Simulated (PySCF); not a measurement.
# C7H10 (5,5-dimethylcyclopentadiene) at 6 levels

Wanted: a comparison of 6 runs (B2PLYP/6-31G*, B3LYP/6-31G*, BHLYP/6-31G*, CAM-B3LYP/6-31G*, M06-L/6-31G*, wB97X/6-31G*) of C7H10 (5,5-dimethylcyclopentadiene). The job is set up through a Python script.

The calculation is run with PySCF 2.14.0.

2 further runs of the same task are left out: 2 set aside as unsound or not needed.

## 1. The system as given

C7H10 has 17 atoms, charge 0, and is taken as a singlet. SMILES: `CC1(C)C=CC=C1`. The C4–H14 distance was set to 1.397 Å, away from the relaxed value.

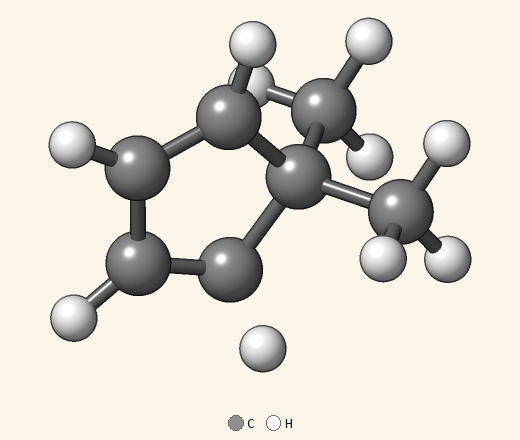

The structure, seen from a chosen angle (carbon grey, hydrogen white).

## 2. A single-point energy at B2PLYP/6-31G(d) (spherical functions) (run 1)

calc.py reads:

```python
from pyscf import gto, dft, mp

mol = gto.M(
    atom='''
C        1.312330       0.985336      -0.426353
C        0.304960       0.027356       0.218177
C        0.935670      -1.359494       0.388227
C       -0.967300      -0.046244      -0.581783
C       -1.997080       0.374576       0.157887
C       -1.516090       0.754866       1.474557
C       -0.195160       0.564036       1.532037
H        2.198570       1.074316       0.198167
H        1.609720       0.613836      -1.404553
H        0.868700       1.971046      -0.546653
H        1.228580      -1.760074      -0.579643
H        0.223740      -2.041254       0.847577
H        1.817640      -1.295844       1.021677
H       -0.996160      -0.499730      -1.902710
H       -3.028740       0.434886      -0.142083
H       -2.151790       1.127996       2.258537
H        0.458970       0.748736       2.364007
''',
    basis='6-31g*',
    max_memory=1860,
    verbose=4,
)

mf = dft.RKS(mol)
mf.xc = '0.53*HF + 0.47*B88, 0.73*LYP'
mf.conv_tol = 1e-10
mf.grids.level = 5
mf.kernel()
if not mf.converged:
    mf = mf.newton().run(mf.mo_coeff, mf.mo_occ)

pt = mp.MP2(mf, frozen=7).run()
etot = mf.e_tot + 0.27 * pt.e_corr
print('PT2 part  %.8f' % (0.27 * pt.e_corr))
print('Final energy', etot)
```

Launch:

```
$ OMP_NUM_THREADS=1 python calc.py
```

The program printed:

```text
PySCF version 2.14.0

[... 89 lines left out ...]
converged SCF energy = -272.047455704183
[... 1 line left out ...]
******** <class 'pyscf.mp.mp2.RMP2'> ********
nocc = 19, nmo = 111
frozen orbitals 7
E(RMP2) = -273.156423998038  E_corr = -1.10896829385516
E(SCS-RMP2) = -273.136378452278  E_corr = -1.08892274809516
E_corr(same-spin) = -0.279045235997333
E_corr(oppo-spin) = -0.829923057857823
PT2 part  -0.29942144
Final energy -272.34687714352395
```

Wall time 72 s (1 thread of Intel Xeon at 2.70GHz, shared host); peak memory 0.67 GiB.

## 3. The energy at B3LYP/6-31G(d) (spherical functions) (run 2)

calc.py reads:

```python
from pyscf import gto, dft

molecule = gto.M(
    atom='''
C      2.479944     1.862015    -0.805690
C      0.576291     0.051695     0.412295
C      1.768160    -2.569071     0.733643
C     -1.827932    -0.087388    -1.099411
C     -3.773934     0.707846     0.298363
C     -2.864995     1.426490     2.786509
C     -0.368799     1.065874     2.895130
H      4.154695     2.030163     0.374481
H      3.041930     1.159982    -2.654220
H      1.641605     3.724737    -1.033024
H      2.321680    -3.326058    -1.095367
H      0.422807    -3.857411     1.601688
H      3.434842    -2.448790     1.930690
H     -1.882470    -0.944353    -3.595601
H     -5.723489     0.821815    -0.268498
H     -4.066294     2.131604     4.268016
H      0.867328     1.414906     4.467326
''',
    max_memory=1860,
    basis='6-31g*',
    charge=0,
    verbose=4,
    unit='bohr',
)

mf = dft.RKS(molecule)
mf.xc = 'b3lyp'
mf.grids.level = 5
mf.conv_tol = 1e-10
mf.kernel()
if not mf.converged:
    mf = mf.newton().run(mf.mo_coeff, mf.mo_occ)

e_final = mf.e_tot
print(f'total energy: {e_final:.8f} hartree')
```

Launch:

```
$ OMP_NUM_THREADS=1 python calc.py
```

The program printed:

```text
PySCF version 2.14.0

[... 87 lines left out ...]
converged SCF energy = -272.685262722749
total energy: -272.68526272 hartree
```

Wall time 78 s (1 thread of Intel Xeon at 2.70GHz, shared host); peak memory 0.67 GiB.

Runs 3 to 5 aren't shown in full; the table further down has their settings and results.

## 4. The energy at wB97X/6-31G(d) (spherical functions) (run 6)

calc.py, as its differences from that of step 3:

```diff
@@ -2,3 +2,3 @@
 
-molecule = gto.M(
+mol = gto.M(
     atom='''
@@ -22,18 +22,18 @@
 ''',
+    unit='bohr',
+    basis='6-31g*',
     max_memory=1860,
-    basis='6-31g*',
+    verbose=3,
     charge=0,
-    verbose=4,
-    unit='bohr',
 )
 
-mf = dft.RKS(molecule)
-mf.xc = 'b3lyp'
-mf.grids.level = 5
-mf.conv_tol = 1e-10
-mf.kernel()
-if not mf.converged:
-    mf = mf.newton().run(mf.mo_coeff, mf.mo_occ)
+myscf = dft.RKS(mol)
+myscf.xc = 'wb97x'
+myscf.grids.level = 5
+myscf.conv_tol = 1e-10
+myscf.kernel()
+if not myscf.converged:
+    myscf = myscf.newton().run(myscf.mo_coeff, myscf.mo_occ)
 
-e_final = mf.e_tot
-print(f'total energy: {e_final:.8f} hartree')
+e_final = myscf.e_tot
+print('E(%s) = %.9f' % ('WB97X', e_final))
```

Launch:

```
$ OMP_NUM_THREADS=1 python calc.py
```

The program printed:

```text
converged SCF energy = -272.613350911835
E(WB97X) = -272.613350912
```

Wall time 2.2 min (1 thread of Intel Xeon at 2.70GHz, shared host); peak memory 0.67 GiB.

## 5. Overview of the runs

```
run                                   level  frozen core orbitals  energy (Eh)  dipole moment (D)  HOMO energy (eV)  LUMO energy (eV)  wall time
  1     B2PLYP/6-31G* (spherical functions)                     7  -272.346877               0.34             -6.79              1.33       72 s
  2      B3LYP/6-31G* (spherical functions)                     –  -272.685263               0.39             -5.76             -0.31       78 s
  3      BHLYP/6-31G* (spherical functions)                     –  -272.505716               0.34             -6.89              0.99       64 s
  4  CAM-B3LYP/6-31G* (spherical functions)                     –  -272.514161               0.36             -7.27              1.08    2.2 min
  5      M06-L/6-31G* (spherical functions)                     –  -272.639324               0.40             -5.14             -0.99    2.3 min
  6      wB97X/6-31G* (spherical functions)                     –  -272.613351               0.35             -8.34              2.06    2.2 min
```

## 6. Summary of results

```
            quantity          value
 run 6: total energy  -272.61335 Eh
run 6: dipole moment         0.35 D
  run 6: HOMO energy       -8.34 eV
  run 6: LUMO energy        2.06 eV
run 6: HOMO–LUMO gap       10.40 eV
```

**Reading.** The dipole moment (its size) runs from 0.34 D (BHLYP/6-31G*) to 0.40 D (M06-L/6-31G*). The HOMO–LUMO gap runs from 4.15 eV (M06-L/6-31G*) to 10.40 eV (wB97X/6-31G*). Totals of different functionals can't be ranked against each other. All runs together took 10 min, the longest 2.3 min.
